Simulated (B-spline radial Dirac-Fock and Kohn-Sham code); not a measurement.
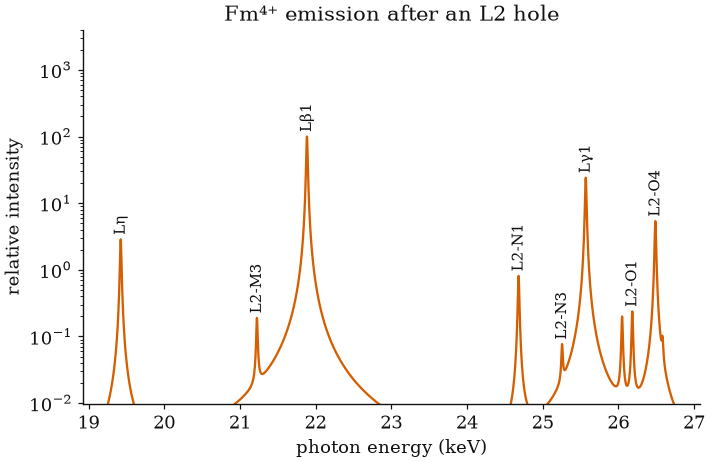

X-ray emission lines that fill an L2 (2p1/2) hole, broadened by a Lorentzian of 18 eV full width, on a logarithmic intensity axis. Multiplet splitting by the open shell is left out. It refers to the ion Fm⁴⁺ in the configuration [Rn] 5f10. Computed with a B-spline radial atomic code: independent-particle rates on relativistic LDA orbitals of the hole state (multipoles to L = 3), energies from Dirac–Fock ΔSCF.

The strongest line is L2-M4 (Lβ1) at 21.886 keV with 74.7 % of the photons, then L2-N4 (Lγ1) at 25.569 keV (18 %), L2-O4 at 26.489 keV (4.0 %), L2-M1 (Lη) at 19.425 keV (2.1 %), L2-N1 at 24.682 keV (0.60 %). The hole has a width of 12.3 eV and a fluorescence yield of 0.524.
